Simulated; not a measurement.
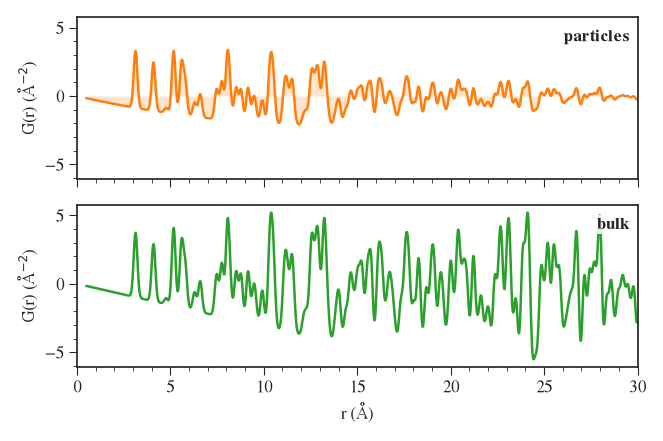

The curve is a calculated X-ray PDF: distances of the static structure, each pair weighted by the product of the atomic numbers (X-ray weights at Q = 0), broadened by Gaussians with σ = 0.10 Å, for spherical particles of PaTe with the bulk structure: the bulk G(r) is multiplied by the envelope of a sphere of diameter D, 1 − 3r/2D + r³/2D³, with no surface relaxation. The number density is 0.0249 atoms per Å³. Structure used: the input geometry of an electronic-structure calculation (not necessarily at equilibrium); the starting structure was generated, so it need not be a known form of this composition.

Question: How large are the particles?

Answer: About 40 Å: the amplitude is half of the bulk value at r ≈ 13.9 Å.

Question: Roughly how many atoms does one particle hold?

Answer: About 830 (number density 0.0249 Å⁻³ times πD³/6).

The calculation behind this (4 atoms in its input, 3 SCF iterations) was stopped at its time limit after 39 s of wall time on 2 threads of Intel Xeon 6975P-C (Granite Rapids). The host was shared, so the time is rough. The program was a development build.
